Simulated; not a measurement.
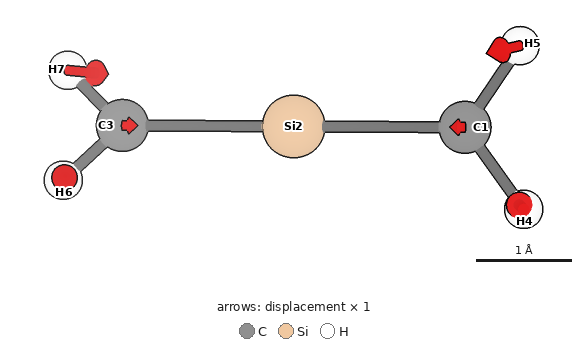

A relaxation of C2H4Si. The starting structure is drawn; red arrows show the displacements, at their true length. The two geometries are superimposed by the best rigid fit.

The picture is a ball-and-stick view, seen at a tilt.

Theory: RKS PBE-D4/def2-SVP.

Input
```yaml
crystal:
  periodic: [false, false, false]
  atoms:
    - {symbol: C, position_ang: [-1.496291, 0.524719, -1.025080]}
    - {symbol: Si, position_ang: [-0.000331, -0.000583, 0.000172]}
    - {symbol: C, position_ang: [1.496314, -0.524662, 1.025055]}
    - {symbol: H, position_ang: [-2.213974, -0.128591, -1.470430]}
    - {symbol: H, position_ang: [-1.771323, 1.529105, -1.259802]}
    - {symbol: H, position_ang: [1.915299, -1.251631, 1.191647]}
    - {symbol: H, position_ang: [2.070305, -0.148357, 1.538438]}
basis:
  gaussian: {orbitals: def2-SVP}
hamiltonian: {xc: pbe, dispersion: d4}
relax: {f_tol: 0.03, max_steps: 250}
```

Run as
```bash
dft run in.yaml --threads 2 --pin off --events-out ev --progress --plain --max-ram 4352MiB
```

Q: Atoms of which element are displaced furthest, and by how much?

A: Hydrogen: up to 0.74 Å, against 0.18 Å for carbon.

Q: Describe the change and its energy.

A: Over 8 geometry steps the energy falls by 598.7 kJ/mol. Largest force component: 21 eV/Å at the start, 0.0033 eV/Å at the end. The largest moves after the best rigid fit, 0.74 Å, are those of H6 and H7. Largest moves by element: H 0.74 Å, C 0.18 Å. Si stays in place. Among the contacts that change: C3–H6 0.855 → 1.101 Å, C1–Si2 1.888 → 1.708 Å, C1–H4 1.068 → 1.101 Å. Among the angles between lasting bonds that change: H6–C3–H7 85.9° → 117.9°, Si2–C3–H6 136.9° → 121.0°, H4–C1–H5 108.1° → 117.9°.

Cost: the run behind this (7 atoms in its input) needed 8 s (wall time) on 2 threads of Arm Neoverse V1. The host was shared, so the time is rough. The program was a development build.
